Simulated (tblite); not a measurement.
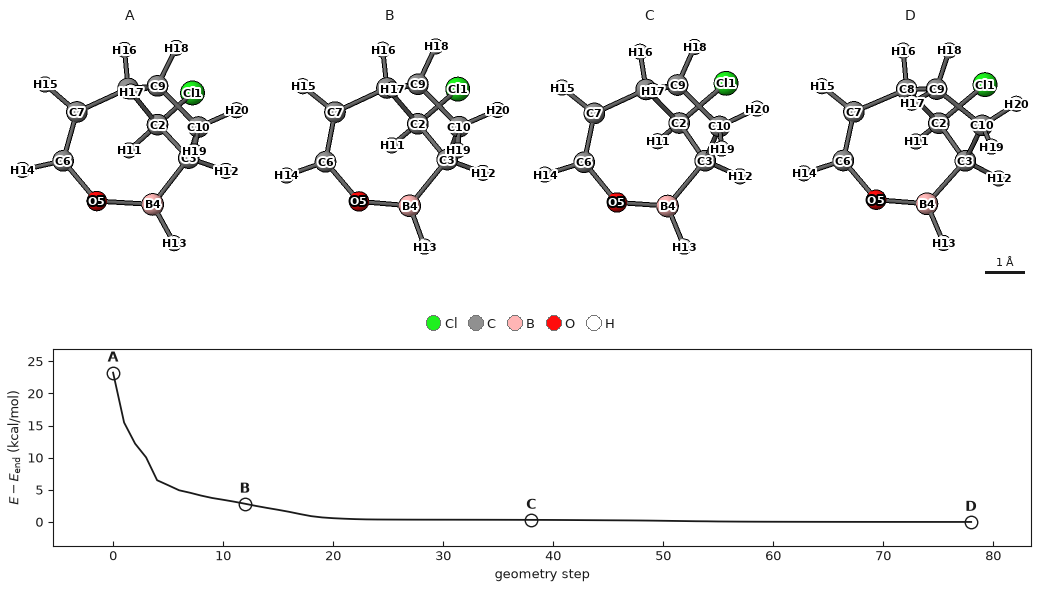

Frames of a relaxation of C$_{7}$H$_{10}$BClO, marked on the history of the run. A ball-and-stick model, seen face on.

The calculation used tblite, GFN2-xTB geometry optimisation, gas phase. 

> Describe the path.

Cl1 moves most after the best rigid fit: 0.52 Å. Largest moves by element: Cl 0.52 Å, H 0.48 Å, B 0.20 Å, C 0.15 Å, O 0.05 Å. Among the contacts that change: B4–O5 1.476 → 1.329 Å, C8–C9 1.501 → 1.549 Å, Cl1–C2 1.759 → 1.798 Å, O5–C6 1.395 → 1.360 Å. Bond angles that change, for instance: C3–C2–H11 106.2° → 114.1°, O5–C6–H14 117.9° → 110.7°, C2–C3–B4 106.7° → 112.6°. Over 78 geometry steps the energy falls by 23.2 kcal/mol. From step 0 to 12: H14 moves most (0.31 Å), energy −20.4 kcal/mol. From step 12 to 38: Cl1 moves most (0.41 Å), energy −2.51 kcal/mol. From step 38 to 78: H17 moves most (0.31 Å), energy −0.32 kcal/mol.

```json
{"step": "0", "E − E(0), kcal/mol": "0.00"}
{"step": "1", "E − E(0), kcal/mol": "-7.77"}
{"step": "2", "E − E(0), kcal/mol": "-11.05"}
{"step": "3", "E − E(0), kcal/mol": "-13.19"}
{"step": "4", "E − E(0), kcal/mol": "-16.75"}
{"step": "5", "E − E(0), kcal/mol": "-17.52"}
{"step": "6", "E − E(0), kcal/mol": "-18.31"}
{"step": "7", "E − E(0), kcal/mol": "-18.70"}
{"step": "8", "E − E(0), kcal/mol": "-19.14"}
{"step": "9", "E − E(0), kcal/mol": "-19.51"}
{"step": "10", "E − E(0), kcal/mol": "-19.79"}
{"step": "14", "E − E(0), kcal/mol": "-21.06"}
{"step": "17", "E − E(0), kcal/mol": "-22.02"}
{"step": "21", "E − E(0), kcal/mol": "-22.74"}
{"step": "24", "E − E(0), kcal/mol": "-22.86"}
{"step": "28", "E − E(0), kcal/mol": "-22.89"}
{"step": "31", "E − E(0), kcal/mol": "-22.89"}
{"step": "35", "E − E(0), kcal/mol": "-22.91"}
{"step": "39", "E − E(0), kcal/mol": "-22.92"}
{"step": "42", "E − E(0), kcal/mol": "-22.95"}
{"step": "46", "E − E(0), kcal/mol": "-22.99"}
{"step": "49", "E − E(0), kcal/mol": "-23.04"}
{"step": "53", "E − E(0), kcal/mol": "-23.13"}
{"step": "57", "E − E(0), kcal/mol": "-23.19"}
{"step": "60", "E − E(0), kcal/mol": "-23.21"}
{"step": "64", "E − E(0), kcal/mol": "-23.23"}
{"step": "67", "E − E(0), kcal/mol": "-23.23"}
{"step": "71", "E − E(0), kcal/mol": "-23.24"}
{"step": "74", "E − E(0), kcal/mol": "-23.24"}
{"step": "78", "E − E(0), kcal/mol": "-23.24"}
```

Time and hardware: the GFN2-xTB geometry optimisation behind this (20 atoms in its input) took 1.2 s on one thread of Arm Neoverse N1, with a peak memory of 0.18 GiB. The host was shared with other jobs.
